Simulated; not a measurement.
# C2H2F6O2Si: what the fields show

Input

```
crystal:
  periodic: [false, false, false]
  atoms:
    - {symbol: F, position_ang: [0.678409, 0.539724, -2.181722]}
    - {symbol: C, position_ang: [-0.374367, 1.182991, -1.664163]}
    - {symbol: F, position_ang: [-1.426256, 0.371127, -1.758832]}
    - {symbol: F, position_ang: [-0.610009, 2.251660, -2.411177]}
    - {symbol: O, position_ang: [-0.159944, 1.559772, -0.399597]}
    - {symbol: Si, position_ang: [0.614309, 0.800482, 0.849390]}
    - {symbol: O, position_ang: [-0.293398, -0.465561, 1.417709]}
    - {symbol: C, position_ang: [-0.252141, -1.750113, 1.051814]}
    - {symbol: F, position_ang: [0.649141, -2.427547, 1.764269]}
    - {symbol: F, position_ang: [-1.434390, -2.313363, 1.241475]}
    - {symbol: F, position_ang: [0.075515, -1.890740, -0.240452]}
    - {symbol: H, position_ang: [1.935405, 0.312231, 0.418996]}
    - {symbol: H, position_ang: [0.618127, 1.794635, 1.927289]}
basis:
  gaussian: {orbitals: def2-TZVPP}
hamiltonian: {xc: pbe0, dispersion: d4}
output: {orbitals: {seedname: orbitals}}
```

Command:

```sh
dft run in.yaml --threads 4 --pin off --events-out ev --progress --plain --max-ram 63488MiB --backend cuda --devices 0, --max-vram 37GiB
```

Geometry: PBE0-D4/def2-TZVP.

Method: RKS PBE0-D4/def2-TZVPP.

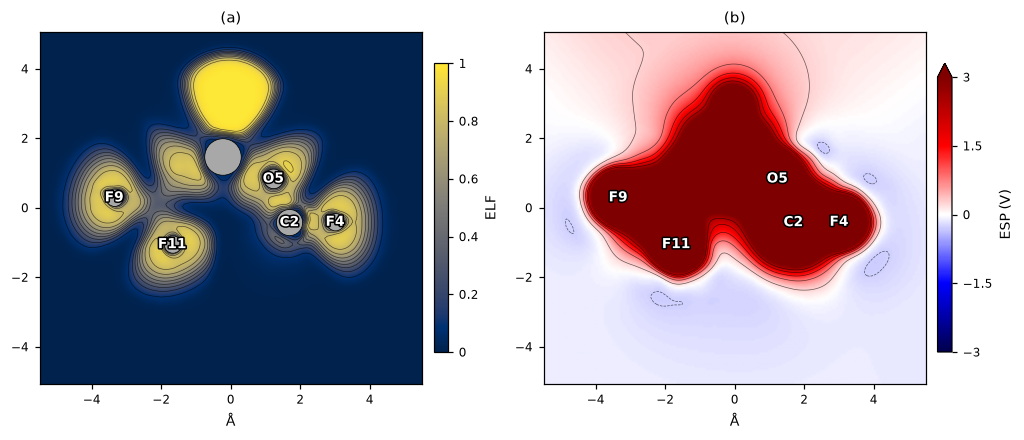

Figure 1. (a) electron localisation function; (b) electrostatic potential on the plane of atoms F4, C2 and O5. Grey discs cover the atomic cores in the ELF map.

Q: Read the bonding off the picture.

A: Atoms in the plane: C, F and O. C–F (1.32 Å): the ELF peaks at about 0.85 between the atoms: a polar covalent bond. C–O (1.34 Å): the ELF peaks at about 0.90 between the atoms (a polar covalent bond). The ELF also peaks beside F11, F4, F9 and O5, away from the bonds: lone-pair regions. In this plane, outside the dense part of the molecule, the potential is most negative (−0.3 V) near O5.

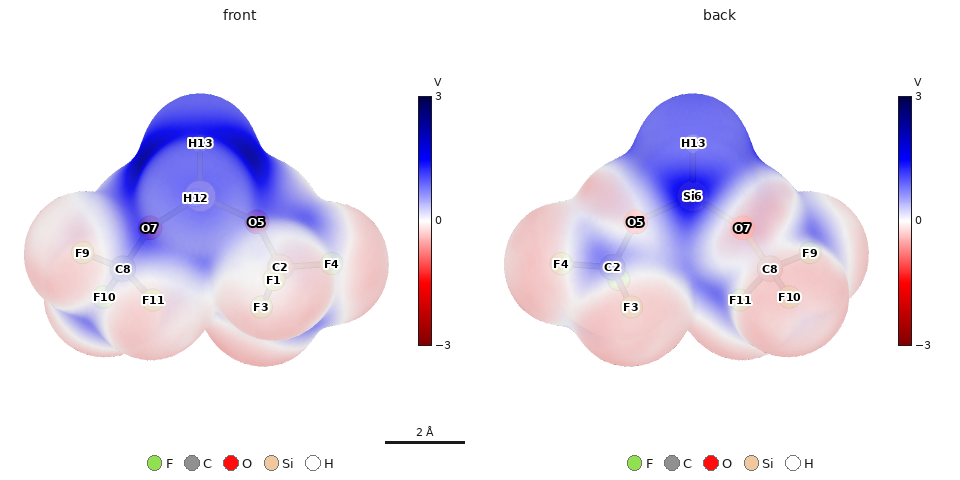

Figure 2. The molecular electrostatic potential painted on the density surface at 0.002 e/bohr³, seen from the front and from behind; the colour scale runs from red (negative) to blue (positive).

Q: Describe the electrostatic potential map.

A: The most negative region (about −0.4 V) lies over the F and O atoms, the most positive (about +2.1 V) over Si6.

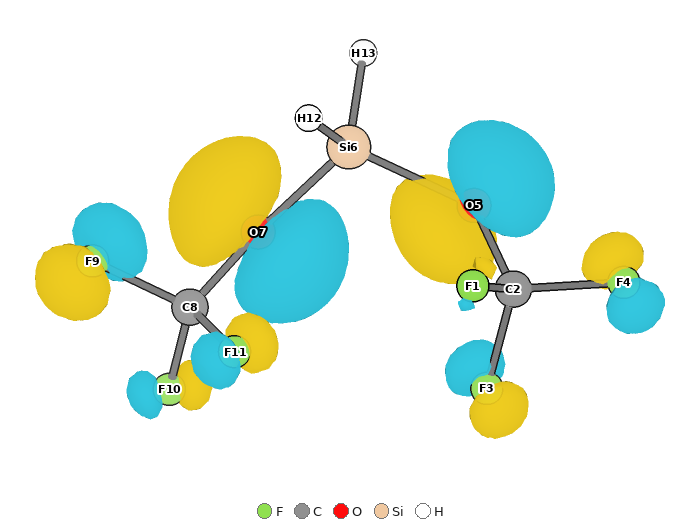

Figure 3. The HOMO−1 at ±0.15 Å⁻³ᐟ² (yellow and cyan are the two phases), seen at a tilt.

Q: Where does this orbital lie, and at what energy?

A: It lies mainly on O7 (about 40 %), O5 (about 25 %) and F9 (about 10 %); largely a combination of lone pairs on O7, O5 and F9. Its energy is −10.84 eV.

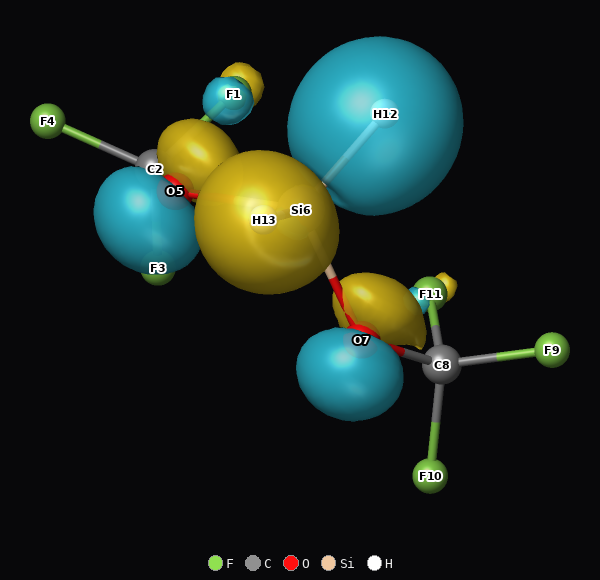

Figure 4. The HOMO at ±0.15 Å⁻³ᐟ² (yellow and cyan are the two phases), seen at an oblique angle.

Q: Describe this orbital and give its energy.

A: It lies mainly on Si6 (about 25 %), H12 (about 25 %), O5 (about 15 %), H13 (about 15 %) and O7 (about 10 %). Its energy is −10.28 eV.

The PBE0-D4/def2-TZVPP single point behind this (13 atoms in its input) took 3.3 s (wall time) on one NVIDIA H100 GPU, with 4 threads of AMD EPYC 7R13. The host and GPU were shared, and the program was a development build.
